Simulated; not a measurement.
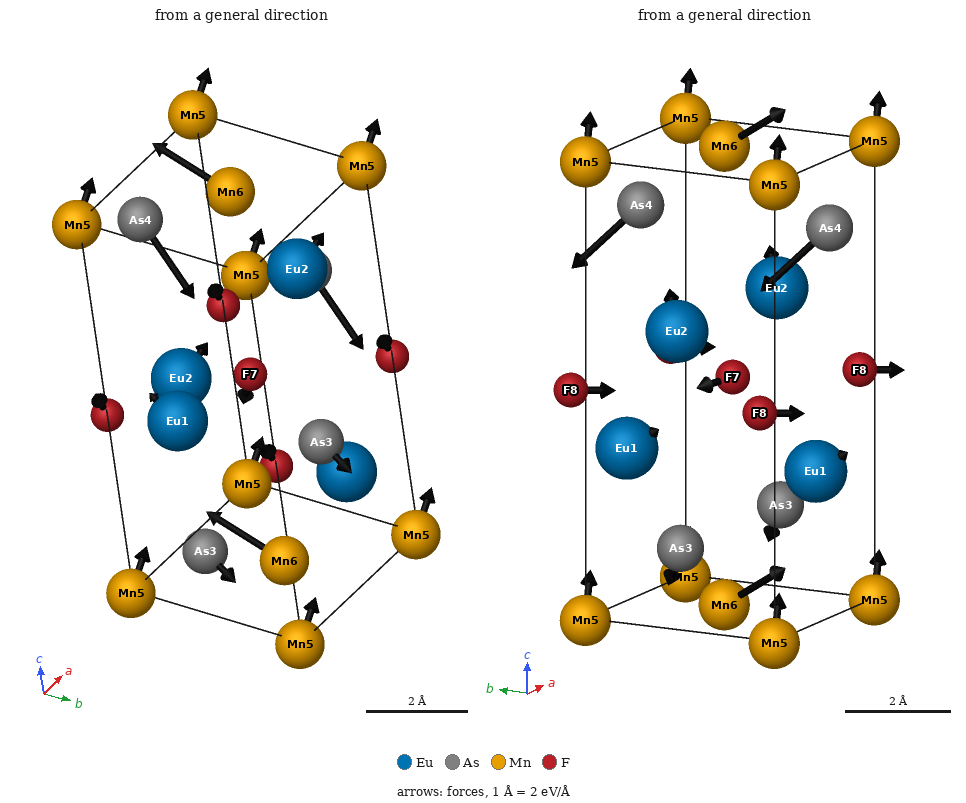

Spheres-only representation of a periodic structure, projected from two general directions. The frame is the simulation cell; atoms at its boundary are shown with their periodic copies. The arrows are the computed forces on the atoms.

System: EuMnAsF. Electronic-structure method: unnamed code, DFT, PAW plane waves, PBE. Parameters: a basis cut at 420 eV, a 5×5×2 grid in reciprocal space, Methfessel-Paxton smearing of 0.13 eV, collinear spins.

Q: Is the structure at a minimum of the energy?

A: No. The atoms still feel forces of up to about 3 eV/Å, far above a usual threshold of 0.01 to 0.03 eV/Å.

Shown is a known structure type with the cell strained and the atoms shaken on purpose, as it stood before any relaxation. It was run through an electronic-structure code as a DFT input.

Cost: the run behind this (8 atoms in its input) took 4.3 min of wall time on one thread (processor not recorded). The program was a development build.
